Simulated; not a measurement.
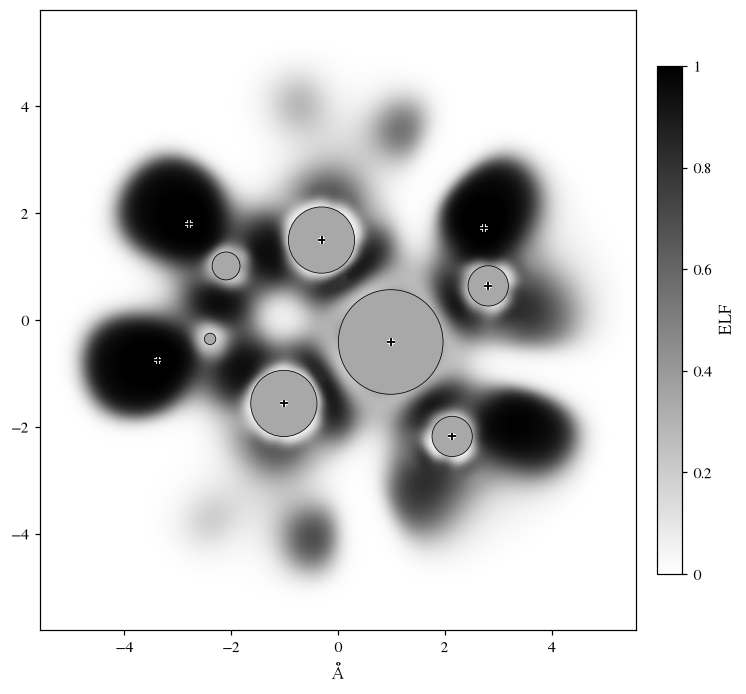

The electron localisation function on a plane through atoms (crosses mark nuclei in the plane; grey discs cover the cores).

Computed with RKS PBE0-D4/def2-TZVP.

Candidates:
A. C3H9AuF3P
B. C8H22P2Pt
C. Al3H9O3

Question: Which candidate gave the map?

Answer: Candidate B: C8H22P2Pt on the plane of atoms P7, Pt1 and C26, which holds Pt, P, H and C. C–Pt (2.11 Å): the ELF peaks at about 0.90 in the valence shell of C, 0.7 Å from its nucleus, and is about 0.40 at the midpoint. P–Pt (2.31 Å): the ELF peaks at about 0.80 in the valence shell of P, 0.8 Å from its nucleus, and is about 0.40 at the midpoint.

Time and hardware: 3 timed runs behind this (PBE0-D4/def2-TZVP single point) took 4.3 to 24 s of wall time each, on 4 to 6 threads of various AMD EPYC, Arm Neoverse and Intel Xeon processors. Shared hosts; development build.
